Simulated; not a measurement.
# 1T-ZrS₂ bilayer: how its atoms lie

1T-ZrS₂ bilayer; a = 3.646 Å in the plane. Cell and atoms were relaxed with PBE with D3(BJ) dispersion.

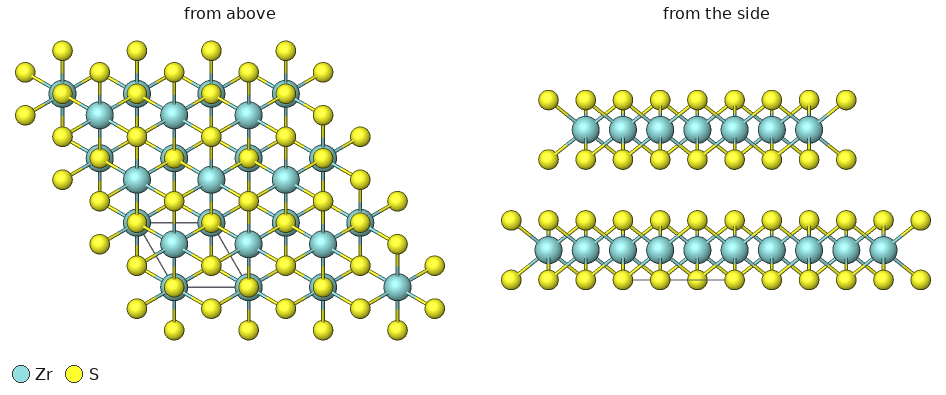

Two layers lie on one another. The gap between them, from the highest nuclei of one to the lowest of the next, measures 2.98 Å, and no bonds cross it. The closest atoms on its two sides are 3.65 Å apart. Around each Zr lie six S, at the corners of an octahedron, 2.56 Å away. Seen from above, the upper and lower neighbours of Zr show at different places, turned by about 60°, which tells the octahedron from a prism.

Run time: 2.1 min on 4 threads of Intel Xeon at 2.50GHz (Skylake/Cascade Lake), shared host (cell relaxation, PBE-D3(BJ), ZrS2, 6 atoms, k-mesh 12×12×1, cutoff 420 eV).
